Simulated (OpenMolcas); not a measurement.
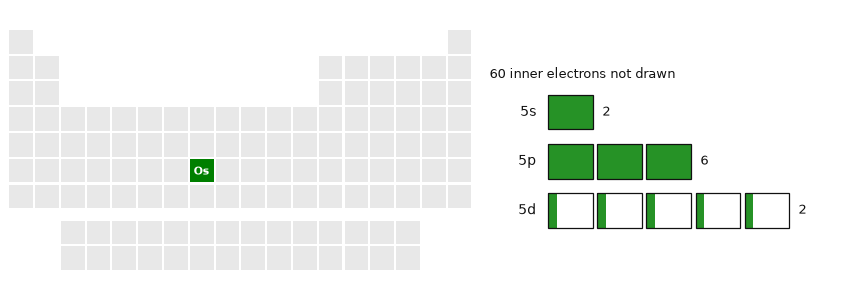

**Figure 1.** Left, the place of osmium in the periodic table; right, the outer shells of the leading configuration of the lowest level: a box for each of the 2l + 1 orbitals, shaded by the share of the shell that is filled, with the electron count at the right.

# Run report: Os⁶⁺ complex, multiconfigurational calculation

Os⁶⁺ with 6 ligands (F; tetragonal octahedron, 1.85 Å), with no charges around it. Computed at this level: state-averaged SS-CASPT2, IPEA shift 0.25, imaginary shift 0.1 hartree, closed shells 5s 5p of the metal and the valence shells of the ligands correlated, active space 2 electrons in the shell 5d, basis ANO-RCC-VDZP on the metal and ANO-RCC-VDZP on the ligands, DKH2 scalar Hamiltonian, spin-orbit coupling by RASSI with atomic mean-field integrals (OpenMolcas).

## Results in brief

- outcome: converged
- energy of the lowest spin-free term: −17836.57106 hartree
- energy of the lowest spin-orbit level: −17836.58670 hartree
- CASPT2 correlation energy: −1.7775 hartree
- largest spread among components of a term: 0.0 cm⁻¹
- lowest reference weight: 0.623
- hardware: 1 thread of Arm Neoverse V1, 24 GiB of memory available, shared host
- wall time: 78 s
- peak memory: 0.6 GiB

## Notes

Caveats: covalent bonds, ligand orbitals missing from the active space; distances are set from ionic radii, not optimised.

## Input file
```
&GATEWAY
Coord
7

Os 0.0 0.0 0.0
F 1.850000 0.000000 0.000000
F 0.000000 1.850000 0.000000
F -1.850000 0.000000 0.000000
F 0.000000 -1.850000 0.000000
F 0.000000 0.000000 2.035000
F 0.000000 0.000000 -2.035000
Basis=Os.ANO-RCC-VDZP,F.ANO-RCC-VDZP
Group=XYZ
NoMove
AngMom=0.0 0.0 0.0
AMFI
RICD
&SEWARD
&RASSCF
FileOrb=start.orb
Symmetry=1
Spin=3
nActEl=2 0 0
Inactive=30 34
Ras2=5 0
CIRoot=10 10 1
SDav=10
CIMx=300
Iter=150 100
PrWF=0.3
OrbListing=Nothing
MaxOrb=0
LevShft=1.0
>>> COPY $Project.JobIph JOB001
&RASSCF
FileOrb=start.orb
Symmetry=1
Spin=1
nActEl=2 0 0
Inactive=30 34
Ras2=5 0
CIRoot=15 15 1
SDav=15
CIMx=300
Iter=150 100
PrWF=0.3
OrbListing=Nothing
MaxOrb=0
LevShft=1.0
>>> COPY $Project.JobIph JOB002
&RASSI
NrOfJobIphs=2 10 15
1 2 3 4 5 6 7 8 9 10
1 2 3 4 5 6 7 8 9 10 11 12 13 14 15
IphNames
JOB001
JOB002
EJob
SpinOrbit
DIPRint=1.0
SOCoupling=1000.0
Subsets=2
Property=9
'ANGMOM' 1 'ANGMOM' 2 'ANGMOM' 3 'MLTPL  1' 1 'MLTPL  1' 2 'MLTPL  1' 3
'AMFI' 1 'AMFI' 2 'AMFI' 3
SOProperty=3
'ANGMOM' 1 'ANGMOM' 2 'ANGMOM' 3
>>> COPY JOB001 $Project.JobIph
&CASPT2
Multistate=10 1 2 3 4 5 6 7 8 9 10
NoMult
Frozen=17 19
IPEA=0.25
Imaginary=0.1
MaxIter=60
WThr=0.0 0.3 0.05
PrWF=0.5
NoMix
>>> COPY JOB002 $Project.JobIph
&CASPT2
Multistate=15 1 2 3 4 5 6 7 8 9 10 11 12 13 14 15
NoMult
Frozen=17 19
IPEA=0.25
Imaginary=0.1
MaxIter=60
WThr=0.0 0.3 0.05
PrWF=0.5
NoMix
```

The file start.orb holds starting orbitals from an earlier step. A driver script formed the levels outside the program, from RASSI's spin-orbit matrix and the CASPT2 energies (for multi-state variants, the effective Hamiltonian), averaged over the components of each term or state. The log and the time are those of the CASPT2 step.

Launched with:
```bash
OMP_NUM_THREADS=1 MOLCAS_MEM=2457 MOLCAS_PROJECT=a pymolcas a.inp > a.log  # once for each step of the input, in one work folder
```

## The program's output (extracts)
```
--- CASPT2 ---
Orbital specifications:
      -----------------------

      Symmetry species                           1   2
                                                ag  au
      Frozen orbitals                           17  19
      Inactive orbitals                         13  15
      Active orbitals                            5   0
      Secondary orbitals                        43  40
      Deleted orbitals                           0   0
      Number of basis functions                 78  74
Type of calculation                        SS-CASPT2
      Fock operator                              state-specific
      IPEA shift                                 0.25
      Real shift                                 0.00
      Imaginary shift                            0.10
      The input orbitals will be transformed to quasi-canonical
Reference energy:      -17834.7936086973
      E2 (Non-variational):      -1.7750312259
      Shift correction:          -0.0024211809
      E2 (Variational):          -1.7774524068
      Total energy:          -17836.5710611041
      Residual norm:              0.0000000854
      Reference weight:           0.64733
      Contributions to the CASPT2 correlation energy
      Active & Virtual Only:         -0.0023981186
      One Inactive Excited:          -0.1240187396
      Two Inactive Excited:          -1.6486143677
Reference energy:      -17834.7793755324
      E2 (Non-variational):      -1.7771083528
      Shift correction:          -0.0024558838
      E2 (Variational):          -1.7795642367
      Total energy:          -17836.5589397690
      Residual norm:              0.0000003253
      Reference weight:           0.64616
      Contributions to the CASPT2 correlation energy
      Active & Virtual Only:         -0.0025275546
      One Inactive Excited:          -0.1257101124
      Two Inactive Excited:          -1.6488706859
::    CASPT2 Root  1     Total energy: -17836.57106110
::    CASPT2 Root  2     Total energy: -17836.55893977
::    CASPT2 Root  3     Total energy: -17836.55893983
::    CASPT2 Root  4     Total energy: -17836.41224744
::    CASPT2 Root  5     Total energy: -17836.40604786
::    CASPT2 Root  6     Total energy: -17836.40604792
::    CASPT2 Root  7     Total energy: -17836.36414540
::    CASPT2 Root  8     Total energy: -17836.36414534
::    CASPT2 Root  9     Total energy: -17836.33688086
::    CASPT2 Root 10     Total energy: -17836.22230100
--- CASPT2 ---
Orbital specifications:
      -----------------------

      Symmetry species                           1   2
                                                ag  au
      Frozen orbitals                           17  19
      Inactive orbitals                         13  15
      Active orbitals                            5   0
      Secondary orbitals                        43  40
      Deleted orbitals                           0   0
      Number of basis functions                 78  74
Type of calculation                        SS-CASPT2
      Fock operator                              state-specific
      IPEA shift                                 0.25
      Real shift                                 0.00
      Imaginary shift                            0.10
      The input orbitals will be transformed to quasi-canonical
Reference energy:      -17834.7565583612
      E2 (Non-variational):      -1.7858528864
      Shift correction:          -0.0024916265
      E2 (Variational):          -1.7883445129
      Total energy:          -17836.5449028741
      Residual norm:              0.0000000994
      Reference weight:           0.64422
      Contributions to the CASPT2 correlation energy
      Active & Virtual Only:         -0.0044110195
      One Inactive Excited:          -0.1248256482
      Two Inactive Excited:          -1.6566162187
Reference energy:      -17834.7450706953
      E2 (Non-variational):      -1.8033323410
      Shift correction:          -0.0029057430
      E2 (Variational):          -1.8062380840
      Total energy:          -17836.5513087792
      Residual norm:              0.0000000993
      Reference weight:           0.63387
      Contributions to the CASPT2 correlation energy
      Active & Virtual Only:         -0.0045579353
      One Inactive Excited:          -0.1328875845
      Two Inactive Excited:          -1.6658868211
::    CASPT2 Root  1     Total energy: -17836.54490287
::    CASPT2 Root  2     Total energy: -17836.55130878
::    CASPT2 Root  3     Total energy: -17836.53350934
::    CASPT2 Root  4     Total energy: -17836.53350929
::    CASPT2 Root  5     Total energy: -17836.53970919
::    CASPT2 Root  6     Total energy: -17836.49901840
::    CASPT2 Root  7     Total energy: -17836.39404142
::    CASPT2 Root  8     Total energy: -17836.39222382
::    CASPT2 Root  9     Total energy: -17836.39222396
::    CASPT2 Root 10     Total energy: -17836.34880287
::    CASPT2 Root 11     Total energy: -17836.34880299
::    CASPT2 Root 12     Total energy: -17836.32681815
::    CASPT2 Root 13     Total energy: -17836.21695822
::    CASPT2 Root 14     Total energy: -17836.20921362
::    CASPT2 Root 15     Total energy: -17836.11832246
```

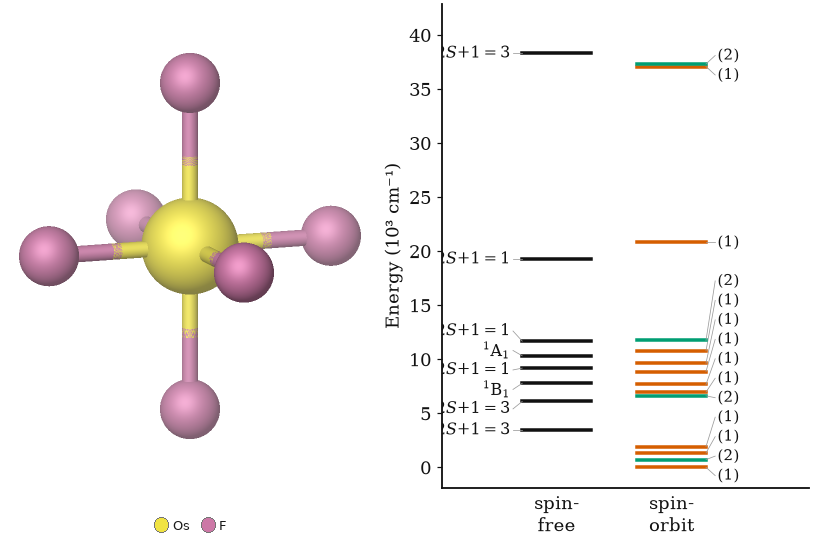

**Figure 2.** Os⁶⁺ (5d²) with 6 ligands, F⁻, at 1.85 Å (arrangement: tetragonal octahedron, D4h), axial distortion 1.1, and its levels. Labels give the representation in O, Td, D4 or D3 as the site allows (double group for half-integer spin) where it could be assigned and, in brackets, the degeneracy; spin-free states, where drawn, share the zero of the spin-orbit levels. The ground level is non-degenerate, 90 % from states of spin multiplicity 3. The next level lies at 710 cm⁻¹.
